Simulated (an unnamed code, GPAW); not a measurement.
**Work function of a 9-layer slab of Li(100) at several levels**

Wanted: work functions and dipole of a 9-layer slab of Li(100), with the cost of each level.

Method: unnamed-code plane waves; slab in vacuum with a dipole correction, relaxation, in the first sound run; inputs show where later runs differ, in GPAW 26.7.0 and the unnamed code.

## 1. The structure

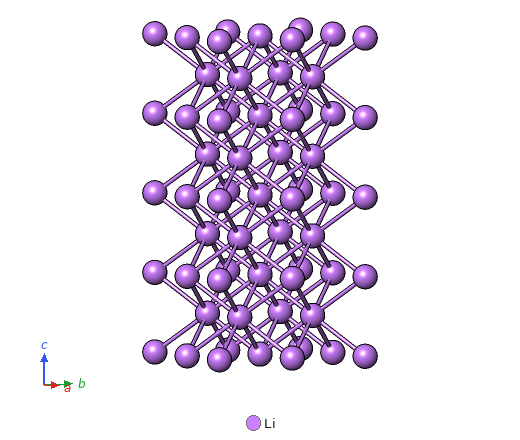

Start, viewed from the side, with the c axis up; lithium purple. 2×2×1 cells are drawn. Some periodic images of atoms are drawn too.

The cell holds 9 atoms: 9 Li. Cell: a = 3.490 Å, b = 3.490 Å, c = 31.960 Å, α = 90.0°, β = 90.0°, γ = 90.0°. Vacuum lies along c.

## 2. Relaxation

Forces are removed first; all later runs use this geometry. The lowest 4 atoms are held at bulk positions and keep their forces.

input.yaml

```yaml
crystal:
  lattice:
    - [3.49, 0.0, 0.0]
    - [0.0, 3.49, 0.0]
    - [0.0, 0.0, 31.96]
  atoms:
    - { symbol: Li, position: [0.0, 0.0, 0.2816020025] }
    - { symbol: Li, position: [0.5, 0.5, 0.3362015019] }
    - { symbol: Li, position: [0.0, 0.0, 0.3908010013] }
    - { symbol: Li, position: [0.5, 0.5, 0.4454005006] }
    - { symbol: Li, position: [0.0, 0.0, 0.5] }
    - { symbol: Li, position: [0.5, 0.5, 0.5545994994] }
    - { symbol: Li, position: [0.0, 0.0, 0.6091989987] }
    - { symbol: Li, position: [0.5, 0.5, 0.6637984981] }
    - { symbol: Li, position: [0.0, 0.0, 0.7183979975] }
kpoints:
  mp_grid: { grid: [9, 9, 1] }
hamiltonian:
  xc: pbe
scf:
  occupations: { method: fermi_dirac, width: 0.1 }
efield:
  axis: 3
  dipole_correction: true
  ramp_width: 0.05
relax:
  f_tol: 0.02
  max_steps: 60
  constraints: [{ sites: [0, 1, 2, 3] }]
output:
  write_potential: true
  write_density: true
  volumetric_format: npy
```

The run is started by

```sh
$ dft run input.yaml --threads 4 --pin off --max-ram 8192MiB --backend cpu --events-out ev --progress --plain --runs-dir out
```

Numbers of over 12 decimals in the logs are rounded to 6 here.

The log of the run:

```text
Engine: dft, aarch64-unknown-linux-gnu
Pseudopotentials: kind: paw
Pseudopotential: Li, paw, valence charge 3, recommended cutoff 420 eV (normal), Li.paw
Functional definition: PBE
  parameter kappa = 0.804
  parameter beta = 0.066725
  exchange = pbe_x(kappa = kappa, mu = beta*pi^2/3)
  correlation = pbe_c(beta = beta)
Crystal: 9 atoms, lattice volume = 389.276 Å³
Basis set: ecut = 420 eV, 7503 PW (Γ), exchange–correlation on 48×48×432 points (8 copies of the dense FFT grid, shifted against one another)
Bands: 23, of which v1, the nominal top of the filled ones, is band 14 counted from 1 (13 counted from 0)
Symmetry: 8 space group operations
k-points: 15 of 81
Non-local potential: Li, projectors of the file, l = 0: 3, l = 1: 2, l = 2: 1
PAW form: soft (Blöchl's): semilocal exchange-correlation on the pseudo side does not see the compensation charge
PAW one-centre angular grid: Li, 110 points (default); XC on 64 Gauss nodes
Initial density: superposition of atomic densities (neutral atoms: chi_scale 0, normalization atom), corrected by the library's trained network
Initial wavefunctions: pseudopotential atomic-orbital guess
Functional: x = pbe(κ = 0.804, μ = 0.219515), c = pbe(β = 0.066725)
SCF iter   1: F=—  HF=-1841.527750 eV  |F-HF|=—  |Δ(HF+E_count)|=         —  Δρ=4.43e-4  dr2=1.13e-2  ethr=1.77e-3  p=0.000 e·Å  D=6.76e-15 V/Å  ΔV_dip=-0.00 eV  dr2_dipole=3.66e-9  V_vac-E_F(+/−)=2.90/2.90 eV  ⟨swp⟩=9.6  Hψ=2196  notcnv=0  defer=2
efield: sawtooth ramp at fractional position 0.9750 (placed from the atoms, in the widest stretch of the axis that holds none; the zero of the levels goes with the place), width 0.0500; the density the first Hamiltonian is built on has a dipole p = 0.000 e·Å; the dipole correction subtracts the counter field D = 6.76e-15 V/Å, which shifts the + side's vacuum level by -0.00 eV against the − side's; the planar-averaged density in the ramp window peaks in size at 1.1e-5 e/Å³
preconditioner: auto → LDOS  [metal: Δε(μ)=0.094 eV  Ē_g=3.545 eV  σ=0.100 eV  W_gap=0.23  n_scr=16 (ndim 8)  ℏωp=5.6 eV  f_vac=0.431  D(μ)=4.48/eV (n_scr^D=14)  β→1.0]
SCF iter   2: F=—  HF=-1841.526301 eV  |F-HF|=—  |Δ(HF+E_count)|=   1.45e-3  Δρ=1.73e-4  dr2=6.17e-4  ethr=4.19e-5  p=-0.000 e·Å  D=-3.94e-6 V/Å  ΔV_dip=0.00 eV  dr2_dipole=6.43e-9  V_vac-E_F(+/−)=3.03/3.03 eV  ⟨swp⟩=1.7  Hψ=497  notcnv=0  defer=3
SCF iter   3: F=—  HF=-1841.526405 eV  |F-HF|=—  |Δ(HF+E_count)|=   1.04e-4  Δρ=3.65e-5  dr2=9.67e-6  ethr=2.28e-6  p=0.000 e·Å  D=1.27e-7 V/Å  ΔV_dip=-0.00 eV  dr2_dipole=7.03e-11  V_vac-E_F(+/−)=3.03/3.03 eV  ⟨swp⟩=1.8  Hψ=413  notcnv=0  defer=3
iter 4 did not close the SCF: its close was put off for the readings that it lacked (scf_convergence_deferred on its scf_iter line)
SCF iter   4: F=-1841.526415 eV  HF=-1841.526415 eV  |F-HF|=3.74e-8  |Δ(HF+E_count)|=   1.03e-5  Δρ=9.44e-6  dr2=1.48e-6  ethr=3.58e-8  p=-0.000 e·Å  D=-4.50e-7 V/Å  ΔV_dip=0.00 eV  dr2_dipole=1.41e-12  V_vac-E_F(+/−)=3.03/3.03 eV  ⟨swp⟩=2.0  Hψ=422  notcnv=0  defer=3
iter 5 did not close the SCF: its close was put off for the readings that it lacked (scf_convergence_deferred on its scf_iter line)
SCF iter   5: F=-1841.526416 eV  HF=-1841.526416 eV  |F-HF|=6.45e-8  |Δ(HF+E_count)|=   6.43e-7  Δρ=1.86e-6  dr2=1.47e-7  ethr=5.50e-9  p=-0.000 e·Å  D=-5.62e-8 V/Å  ΔV_dip=0.00 eV  dr2_dipole=1.10e-13  V_vac-E_F(+/−)=3.04/3.04 eV  ⟨swp⟩=2.0  Hψ=385  notcnv=0  defer=2
SCF iter   6: F=-1841.526416 eV  HF=-1841.526416 eV  |F-HF|=1.37e-9  |Δ(HF+E_count)|=   1.69e-8  Δρ=3.91e-7  dr2=3.04e-9  ethr=5.43e-10  p=-0.000 e·Å  D=-4.35e-8 V/Å  ΔV_dip=0.00 eV  dr2_dipole=8.48e-13  V_vac-E_F(+/−)=3.04/3.04 eV  ⟨swp⟩=6.8  Hψ=1678  notcnv=0
SCF 1 converged in 6 iterations: F = -1841.526416 eV  dr2 = 3.04e-9
  greatest PAW one-centre occupation: 1.000 electrons in one spin orbital (limit 2), on the Li atom at site 8 (counted from 0), in its partial waves of l = 0
relax step   1: F+E_penalty+E_count = -1841.52641612 eV  Δ(F+E_penalty+E_count) = +0.000e0 eV  max|allowed force component| = 8.080e-2 eV/Å  Δτ_max = 0.0000 Å  (6 SCF iters, dr2 threshold 1.00e-5 eV, accepted)
Initial density: handed on by an earlier stage of this run
Initial wavefunctions: those handed on with the density
iter 1 solved again at ethr=8.84e-4 eV; its pass at ethr=3.10e-3 eV (dr2=2.39e-1 eV) is discarded
SCF iter   1: F=—  HF=-1841.543294 eV  |F-HF|=—  |Δ(HF+E_count)|=         —  Δρ=1.18e-3  dr2=1.92e-1  ethr=8.84e-4  p=-0.000 e·Å  D=-3.85e-8 V/Å  ΔV_dip=0.00 eV  dr2_dipole=1.58e-2  V_vac-E_F(+/−)=3.05/3.05 eV  ⟨swp⟩=1.0  Hψ=1447  notcnv=0  defer=4
efield: sawtooth ramp at fractional position 0.9750 (handed on by an earlier solve), width 0.0500; the density the first Hamiltonian is built on has a dipole p = -0.000 e·Å; the dipole correction subtracts the counter field D = -3.85e-8 V/Å, which shifts the + side's vacuum level by +0.00 eV against the − side's; the planar-averaged density in the ramp window peaks in size at 5.4e-7 e/Å³
eigensolver tolerance schedule: the retry pair's looser diagonalisation over-reported the residual by 0.24 of it (diagonalisation noise at 0.11 of the residual, at the tolerance the schedule requests for it); recorded, not acted on — ethr = c·dr2/N_el stays at c = 1.0e-1
preconditioner: auto → LDOS  [metal: Δε(μ)=0.073 eV  Ē_g=3.569 eV  σ=0.100 eV  W_gap=0.18  n_scr=16 (ndim 8)  ℏωp=5.6 eV  f_vac=0.434  D(μ)=4.34/eV (n_scr^D=14)  β→1.0]
SCF iter   2: F=—  HF=-1841.532561 eV  |F-HF|=—  |Δ(HF+E_count)|=   1.07e-2  Δρ=3.51e-4  dr2=3.23e-3  ethr=7.11e-4  p=0.006 e·Å  D=2.74e-3 V/Å  ΔV_dip=-0.09 eV  dr2_dipole=6.84e-4  V_vac-E_F(+/−)=2.95/3.04 eV  ⟨swp⟩=1.5  Hψ=364  notcnv=0  defer=4
SCF iter   3: F=—  HF=-1841.532800 eV  |F-HF|=—  |Δ(HF+E_count)|=   2.39e-4  Δρ=8.74e-5  dr2=1.67e-4  ethr=1.20e-5  p=0.003 e·Å  D=1.21e-3 V/Å  ΔV_dip=-0.04 eV  dr2_dipole=3.60e-7  V_vac-E_F(+/−)=3.00/3.04 eV  ⟨swp⟩=1.5  Hψ=359  notcnv=0  defer=4
SCF iter   4: F=—  HF=-1841.532749 eV  |F-HF|=—  |Δ(HF+E_count)|=   5.16e-5  Δρ=2.14e-5  dr2=6.50e-6  ethr=6.19e-7  p=0.002 e·Å  D=7.32e-4 V/Å  ΔV_dip=-0.02 eV  dr2_dipole=1.52e-6  V_vac-E_F(+/−)=3.01/3.04 eV  ⟨swp⟩=1.5  Hψ=356  notcnv=0  defer=4
SCF iter   5: F=—  HF=-1841.532750 eV  |F-HF|=—  |Δ(HF+E_count)|=   1.53e-6  Δρ=4.26e-6  dr2=5.04e-7  ethr=1.51e-9  p=0.001 e·Å  D=4.65e-4 V/Å  ΔV_dip=-0.01 eV  dr2_dipole=4.56e-10  V_vac-E_F(+/−)=3.02/3.04 eV  ⟨swp⟩=9.0  Hψ=1948  notcnv=0
SCF iter   6: F=-1841.532750 eV  HF=-1841.532750 eV  |F-HF|=4.09e-9  |Δ(HF+E_count)|=   1.75e-7  Δρ=1.12e-6  dr2=2.71e-8  ethr=1.51e-9  p=0.001 e·Å  D=3.96e-4 V/Å  ΔV_dip=-0.01 eV  dr2_dipole=8.25e-11  V_vac-E_F(+/−)=3.03/3.04 eV  ⟨swp⟩=8.1  Hψ=1563  notcnv=0
SCF 2 converged in 6 iterations: F = -1841.532750 eV  dr2 = 2.71e-8
  greatest PAW one-centre occupation: 1.000 electrons in one spin orbital (limit 2), on the Li atom at site 0 (counted from 0), in its partial waves of l = 0
relax step   2: F+E_penalty+E_count = -1841.53275021 eV  Δ(F+E_penalty+E_count) = -6.334e-3 eV  max|allowed force component| = 1.656e-2 eV/Å  Δτ_max = 0.1367 Å  (6 SCF iters, dr2 threshold 4.08e-7 eV, accepted)
iter 1 solved again at ethr=9.18e-11 eV; its pass at ethr=3.10e-3 eV (dr2=2.48e-8 eV) is discarded
SCF iter   1: F=—  HF=-1841.532840 eV  |F-HF|=—  |Δ(HF+E_count)|=         —  Δρ=1.57e-6  dr2=2.48e-8  ethr=9.18e-11  p=0.001 e·Å  D=3.96e-4 V/Å  ΔV_dip=-0.01 eV  dr2_dipole=4.80e-10  V_vac-E_F(+/−)=3.03/3.04 eV  ⟨swp⟩=1.0  Hψ=1055  notcnv=0  defer=3
efield: sawtooth ramp at fractional position 0.9750 (handed on by an earlier solve), width 0.0500; the density the first Hamiltonian is built on has a dipole p = 0.001 e·Å; the dipole correction subtracts the counter field D = 3.96e-4 V/Å, which shifts the + side's vacuum level by -0.01 eV against the − side's; the planar-averaged density in the ramp window peaks in size at 4.9e-7 e/Å³
preconditioner: auto → LDOS  [metal: Δε(μ)=0.032 eV  Ē_g=3.552 eV  σ=0.100 eV  W_gap=0.08  n_scr=16 (ndim 8)  ℏωp=5.6 eV  f_vac=0.431  D(μ)=4.42/eV (n_scr^D=14)  β→1.0]
SCF iter   2: F=-1841.532750 eV  HF=-1841.532750 eV  |F-HF|=1.16e-8  |Δ(HF+E_count)|=   9.02e-5  Δρ=1.19e-6  dr2=2.75e-8  ethr=9.17e-11  p=0.001 e·Å  D=3.89e-4 V/Å  ΔV_dip=-0.01 eV  dr2_dipole=1.41e-9  V_vac-E_F(+/−)=3.03/3.04 eV  ⟨swp⟩=7.9  Hψ=1769  notcnv=0
SCF 3 converged in 2 iterations: F = -1841.532750 eV  dr2 = 2.75e-8
relax step   3: F+E_penalty+E_count = -1841.53275020 eV  Δ(F+E_penalty+E_count) = +5.751e-9 eV  max|allowed force component| = 1.655e-2 eV/Å  Δτ_max = 0.0000 Å  (2 SCF iters, accepted)
[...]
relax step   4: F+E_penalty+E_count = -1841.53618863 eV  Δ(F+E_penalty+E_count) = -3.438e-3 eV  max|allowed force component| = 2.178e-2 eV/Å  Δτ_max = 0.1801 Å  (6 SCF iters, accepted)
[...]
relax step   5: F+E_penalty+E_count = -1841.53652166 eV  Δ(F+E_penalty+E_count) = -3.330e-4 eV  max|allowed force component| = 1.914e-2 eV/Å  Δτ_max = 0.0667 Å  (6 SCF iters, dr2 threshold 4.74e-7 eV, accepted)
iter 1 solved again at ethr=2.28e-10 eV; its pass at ethr=3.10e-3 eV (dr2=6.16e-8 eV) is discarded
SCF iter   1: F=—  HF=-1841.536626 eV  |F-HF|=—  |Δ(HF+E_count)|=         —  Δρ=1.43e-6  dr2=6.15e-8  ethr=2.28e-10  p=0.001 e·Å  D=4.22e-4 V/Å  ΔV_dip=-0.01 eV  dr2_dipole=4.13e-8  V_vac-E_F(+/−)=3.03/3.04 eV  ⟨swp⟩=1.0  Hψ=1050  notcnv=0  defer=3
efield: sawtooth ramp at fractional position 0.9750 (handed on by an earlier solve), width 0.0500; the density the first Hamiltonian is built on has a dipole p = 0.001 e·Å; the dipole correction subtracts the counter field D = 4.22e-4 V/Å, which shifts the + side's vacuum level by -0.01 eV against the − side's; the planar-averaged density in the ramp window peaks in size at 7.2e-7 e/Å³
preconditioner: auto → LDOS  [metal: Δε(μ)=0.111 eV  Ē_g=3.579 eV  σ=0.100 eV  W_gap=0.27  n_scr=16 (ndim 8)  ℏωp=5.6 eV  f_vac=0.440  D(μ)=4.39/eV (n_scr^D=14)  β→1.0]
SCF iter   2: F=—  HF=-1841.536522 eV  |F-HF|=—  |Δ(HF+E_count)|=   1.05e-4  Δρ=1.18e-6  dr2=3.03e-8  ethr=2.28e-10  p=0.001 e·Å  D=4.11e-4 V/Å  ΔV_dip=-0.01 eV  dr2_dipole=2.80e-9  V_vac-E_F(+/−)=3.03/3.04 eV  ⟨swp⟩=7.9  Hψ=1795  notcnv=0
SCF iter   3: F=-1841.536522 eV  HF=-1841.536522 eV  |F-HF|=1.29e-9  |Δ(HF+E_count)|=   6.09e-9  Δρ=2.96e-7  dr2=1.10e-9  ethr=1.12e-10  p=0.001 e·Å  D=4.07e-4 V/Å  ΔV_dip=-0.01 eV  dr2_dipole=5.04e-12  V_vac-E_F(+/−)=3.03/3.04 eV  ⟨swp⟩=5.7  Hψ=1503  notcnv=0
SCF 6 converged in 3 iterations: F = -1841.536522 eV  dr2 = 1.10e-9
relax step   6: F+E_penalty+E_count = -1841.53652177 eV  Δ(F+E_penalty+E_count) = -1.180e-7 eV  max|allowed force component| = 1.911e-2 eV/Å  Δτ_max = 0.0000 Å  (3 SCF iters, accepted)
NSCF: frozen V_eff on 15 k-points
the band table was solved once a step of the walk had ended and its energy, with any forces and stress, was formed, with the checks that follow a solve (2069 applications of the Hamiltonian). They found nothing against the state; the energy, forces and stress were not computed again (output.eigenvalues in the input reference)
WARN: The output density's exchange-correlation potential varies sharply where the density is thin. Do not read a vacuum level from v_tot or v_xc, or from such a field of the output density. On a cell that repeats whose density bears no net charge and no dipole along the vacuum's axis use v_es (v_loc + v_h of the components); under efield.dipole_correction with no amplitude use v_es + v_field, which holds any externa [...]
SCF converged after 3 iterations
Free energy (F): -1841.536522 eV
Harris-Foulkes:  -1841.536522 eV  (|F-HF|=1.29e-9)
Internal energy: -1841.386974 eV  (E = F + TS)
E sigma→0 (E₀):  -1841.461748 eV
Entropy (-TS):   -0.149548 eV (-16.616 meV/atom)
Fermi energy:    -1.040505 eV
Dipole field:    D = 0.000405 V/Å  (p = 0.000871 e·Å, saw-weighted, corrected)
Work function:   Φ+ = 3.0260 eV   Φ− = 3.0389 eV
Levels:          The Fermi level and band energies are counted from a zero that moves with the ramp; work functions are not
--- Per-component energies (eV) ---
  E_band       = -880.494291
  E_kinetic    = 188.778935
  E_local      = -9127.670678  (includes V_loc(G=0)·N_el)
  E_nonlocal   = -299.410723
  E_hartree    = 4293.118223
  E_xc         = -89.187634
  E_vxc        = -114.761703  (∫ρ·V_xc dr)
  E_paw        = -189.016082  (= ΣΔE_a)
  E_vpaw       = -113.669471  (= ΣTr[D̂ρ^β])
  E_aug_tail   = 0.000122  (compensation charges beyond the density's cutoff)
  E_efield     = 0.000000  (sawtooth field / dipole correction)
  E_vefield    = 0.001429  (∫n·V_field dr)
  E_ewald      = 3382.000864
  E_smearing   = -0.149548  (= −TS)
  E_closure    = -0.000000  (closes the sum)
  Σ components = -1841.536522   (vs F -1841.536522, Δ=0.00e0)
--- Forces (eV/Å), atoms counted from 1 ---
  atom   1  Li    -0.00000000     0.00000000    -0.01422749
  atom   2  Li    -0.00000000     0.00000000     0.08138743
  atom   3  Li    -0.00000000     0.00000000    -0.00837921
  atom   4  Li     0.00000000     0.00000000    -0.06043522
  atom   5  Li    -0.00000000     0.00000000    -0.00748627
  atom   6  Li    -0.00000000     0.00000000     0.01911237
  atom   7  Li    -0.00000000     0.00000000    -0.01821985
  atom   8  Li    -0.00000000     0.00000000     0.01268653
  atom   9  Li    -0.00000000     0.00000000    -0.00443944
  max |Σ_I F_I| component: 1.15e-6 eV/Å
--- Band table (eV; the first three rows and the last of 15) ---
  k-point 0: bands = [... 10 lower, -4.2009, -3.7393, -3.0696, -2.2593, -1.3762, -0.5085, 0.4532, 1.4229, ... 5 higher]
  k-point 1: bands = [... 10 lower, -4.0864, -3.6251, -2.9555, -2.1462, -1.2630, -0.3957, 0.5585, 1.5238, ... 5 higher]
  k-point 2: bands = [... 10 lower, -3.7421, -3.2827, -2.6161, -1.8157, -0.9459, -0.1090, 0.7362, 1.2079, ... 5 higher]
  k-point 14: bands = [... 10 lower, -0.7404, -0.6937, -0.2950, -0.2088, 0.2908, 0.5556, 1.1722, 1.3637, ... 5 higher]
--- Relaxed structure (6 steps of the walk, 6 accepted, 0 SCFs on fresh bases) ---
  F+E_penalty+E_count = -1841.53652177 eV   max|allowed force component| = 1.911e-2 eV/Å
  atoms:
    - { symbol: Li, position: [0.0, 0.0, 0.2816020025] }
    - { symbol: Li, position: [0.5, 0.5, 0.3362015019] }
    - { symbol: Li, position: [0.0, 0.0, 0.390801] }
    - { symbol: Li, position: [0.5, 0.5, 0.4454005006] }
    - { symbol: Li, position: [0, 0.0, 0.497575] }
    - { symbol: Li, position: [0.5, 0.5, 0.549524] }
    - { symbol: Li, position: [0, 0.0, 0.601899] }
    - { symbol: Li, position: [0.5, 0.5, 0.652440] }
    - { symbol: Li, position: [0, 0.0, 0.707732] }
```

Run time: 22 s. Hardware: 4 threads of Arm Neoverse N1, shared host; peak memory 0.55 GiB; 84 s of CPU time.

Step by step:

```tsv
step	energy less that of the first step (eV)	largest force component (eV/Å)
1	0.0000	0.0808
2	-0.0063	0.0166
3	-0.0063	0.0166
4	-0.0098	0.0218
5	-0.0101	0.0191
6	-0.0101	0.0191
```

The run keeps the 8 symmetry operations that it works with, so distortions that break them were not tested.

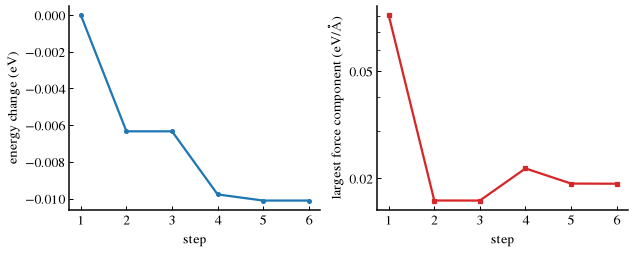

Energy and largest force along the relaxation.

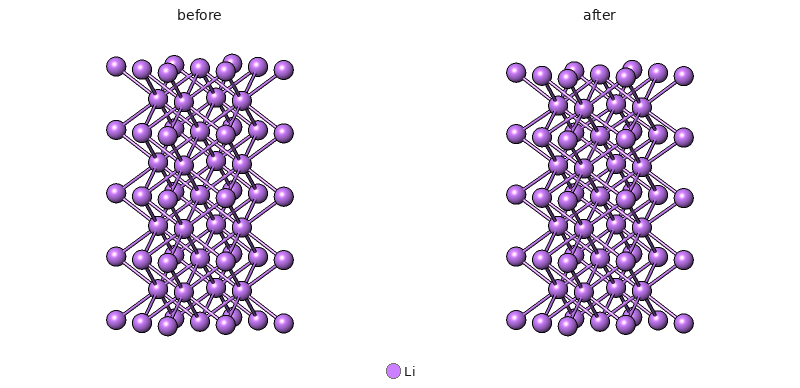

Before and after, at one scale.

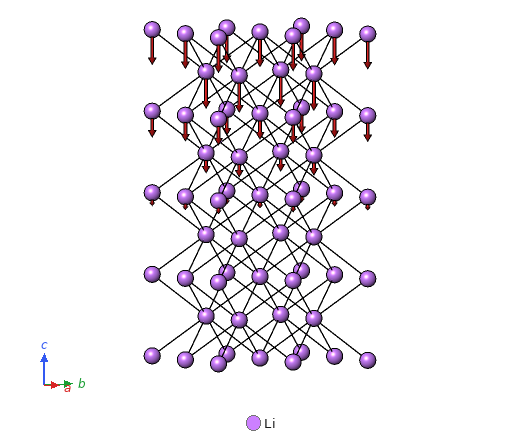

Displacements in the relaxation, exaggerated; the longest in the cell stands for 0.36 Å. 2×2×1 cells are drawn. Some periodic images of atoms are drawn too.

The atoms that moved most (Å):

```tsv
atom	dx	dy	dz	length
Li8	0.000	0.000	-0.363	0.363
Li9	0.000	0.000	-0.341	0.341
Li7	0.000	0.000	-0.233	0.233
Li6	0.000	0.000	-0.162	0.162
Li5	0.000	0.000	-0.077	0.077
```

Numbers from this step:

```
free energy             : -1841.5365 eV
smearing term TS        : 0.1495 eV
symmetry operations     : 8
upper work function     : 3.026 eV
lower work function     : 3.039 eV
dipole along the normal : 8.71e-4 e·Å
dipole field            : 4.05e-4 V/Å
vacuum level above      : 1.985 eV
vacuum level below      : 1.998 eV
```

The electrostatic potential energy of an electron (with the applied field's), less the Fermi level, planar mean oscillates, so the rows of the table below give means over windows of 1.63 Å about each position, cut where the curve ends. Its maxima inside the range that stand out by 2 % of the span (Å: eV): 9.9: 0.647, 11.7: 0.702, 13.3: 0.764, 15.1: 0.551, 16.7: 0.545, 18.3: 0.617, 20.0: 0.368, 21.8: 0.722. Its minima: 9.0: -2.42, 10.8: -2.02, 12.4: -2.00, 14.2: -2.06, 15.8: -2.04, 17.6: -2.06, 19.2: -2.07, 20.9: -2.07, 22.6: -2.43.

Table of electrostatic potential energy of an electron (with the applied field's), less the Fermi level, planar mean by z; means over each step:

```tsv
z (Å)	electrostatic potential energy of an electron (with the applied field's), less the Fermi level, planar mean (eV)
0.81	3.04
2.44	3.04
4.07	3.04
5.71	3.00
7.33	2.40
8.96	-0.883
10.59	-0.698
12.22	-0.644
13.85	-0.616
15.48	-0.748
17.11	-0.746
18.75	-0.682
20.38	-0.834
22.00	-0.665
23.64	1.13
25.27	2.91
26.89	3.02
28.52	3.03
30.15	3.03
31.79	3.03
```

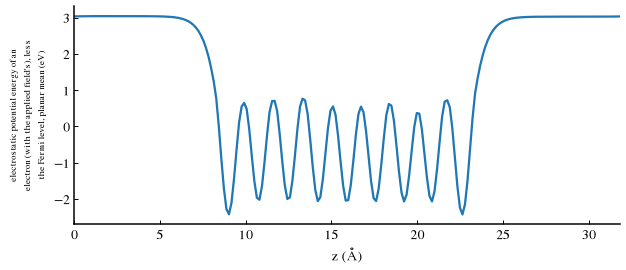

Electrostatic potential energy of an electron (with the applied field's), less the Fermi level, planar mean against z.

The valence density, planar mean oscillates, so the rows of the table below give means over windows of 1.7 Å about each position, cut where the curve ends. Its maxima inside the range that stand out by 2 % of the span (Å: e/Å³): 9.0: 0.317, 10.8: 0.319, 12.4: 0.317, 14.2: 0.325, 15.8: 0.317, 17.6: 0.323, 19.2: 0.330, 20.9: 0.328, 22.6: 0.317. Its minima: 9.8: 0.0534, 11.5: 0.0504, 13.3: 0.0513, 15.1: 0.0533, 16.7: 0.0536, 18.3: 0.0540, 20.1: 0.0544, 21.8: 0.0531.

The valence density, planar mean by z; means over each step:

```tsv
z (Å)	valence density, planar mean (e/Å³)
2.55	1.6e-6
4.25	4.5e-5
5.95	0.00105
7.65	0.0154
9.35	0.138
11.05	0.144
12.75	0.143
14.45	0.145
16.15	0.146
17.85	0.146
19.55	0.148
21.25	0.145
22.95	0.125
24.65	0.00554
26.35	3.1e-4
28.05	1.2e-5
```

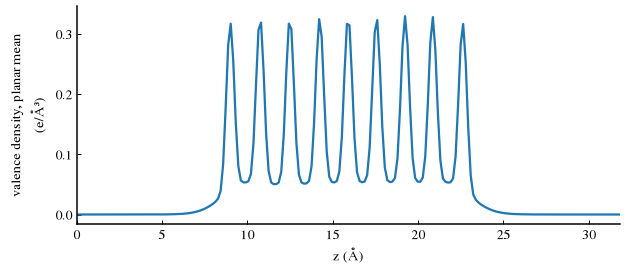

Valence density, planar mean, plotted against z.

The relaxation lowered the energy of the cell by 0.0101 eV.

(Part 1 of 3 ends here.)

[Logs are printed without paths, hosts, clocks, repeated set-up lines and the standing remarks that a program may print on its own settings, such as how far it seeks lower states.]

[Hosts, paths, dates, database ids (printed as entryN), source tags and the programs' standing remarks are cut or masked in the printed files.]
